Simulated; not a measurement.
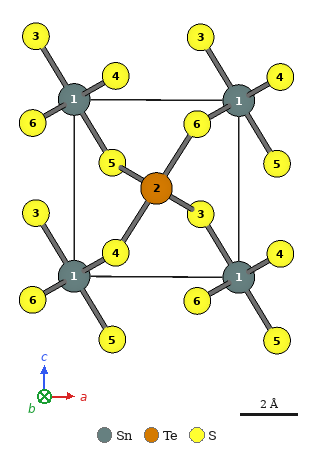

This is the input geometry for a relaxation of a crystal of SnTeS4 (built on the CuTeO4-65 type type). A ball-and-stick model of the cell of the calculation, seen along the b axis.

Theory: DFT, r2SCAN+rVV10, plane waves, PAW.

Input
```yaml
crystal:
  lattice:
    - [5.8284943062, 0.0, 0.6660760595]
    - [0.0, 3.7814193463, 0.0]
    - [-0.7561622983, 0.0, 6.2538987552]
  atoms:
    - { symbol: Sn, position: [0.0, 0.0, 0.0] }
    - { symbol: Te, position: [0.5, 0.5, 0.5] }
    - { symbol: S, position: [0.7678929728, 0.0, 0.3560126678] }
    - { symbol: S, position: [0.252316851, 0.5, 0.1346948218] }
    - { symbol: S, position: [0.2321070272, 0.0, 0.6439873322] }
    - { symbol: S, position: [0.747683149, 0.5, 0.8653051782] }
kpoints:
  mp_grid: { grid: [4, 6, 4] }
hamiltonian:
  xc: r2scan
  dispersion: rvv10
scf:
  occupations: { method: fermi_dirac, width: 0.03 }
relax:
  f_tol: 0.01
  cell: {}
  max_steps: 120
```

Launched with:
```bash
dft run input.yaml --threads 2 --pin off --max-ram 2211MiB --backend cpu --events-out ev --progress --plain --runs-dir out
```

Q: Predict the outcome.

A: The largest moves relative to the cell, 0.048 Å, are those of S3 and S5. S5 goes roughly along [1 0 1]. Sn and Te stay in place. The drawn cell changes as follows: a 5.866 → 5.874 Å (+0.1 %), b 3.781 → 3.788 Å (+0.2 %), c 6.299 → 6.336 Å (+0.6 %); the volume changes by +0.9 %. Near-neighbour distances that change, for instance: Sn1–S3 2.631 → 2.626 Å, Te2–S4 2.714 → 2.718 Å. The space group stays P2/m (No. 10). After 4 accepted moves (5 points after the start) the energy has fallen by 7.3 meV per cell of the calculation. Largest force component: 0.091 eV/Å at the start, 0.0053 eV/Å at the end. The pressure goes from 0.31 to −0.01 GPa. The SCF was repeated once at an unchanged geometry on a basis and grid sized afresh for the cell, which shifted the energy by 0.1 meV per cell of the calculation at most. Cost: 2.9 min on 2 threads of Arm Neoverse N1 (shared host), peak memory 0.91 GiB.

History of the run:

| step | E − E(0), meV/atom | largest force component, eV/Å | pressure, GPa | volume, Å³/atom | note |
| --- | --- | --- | --- | --- | --- |
| 0 | 0.00 | 0.0910 | 0.31 | 23.290 |  |
| 1 | 0.05 | 0.0740 | -0.53 | 23.764 |  |
| 2 | -1.14 | 0.0200 | -0.07 | 23.526 |  |
| 3 | -1.16 | 0.0204 | -0.03 | 23.501 |  |
| 4 | -1.20 | 0.0054 | -0.01 | 23.495 |  |
| 5 | -1.22 | 0.0053 | -0.01 | 23.495 | same geometry, new basis |

Final geometry:

```
Sn Te S
1.0
     5.83584    0.00000    0.66519
     0.00000    3.78787    0.00000
    -0.76224    0.00000    6.29041
Sn Te S
1 1 4
Direct
  0.00000 0.00000 0.00000
  0.50000 0.50000 0.50000
  0.76309 0.00000 0.34994
  0.24770 0.50000 0.13874
  0.23691 0.00000 0.65006
  0.75230 0.50000 0.86126
```
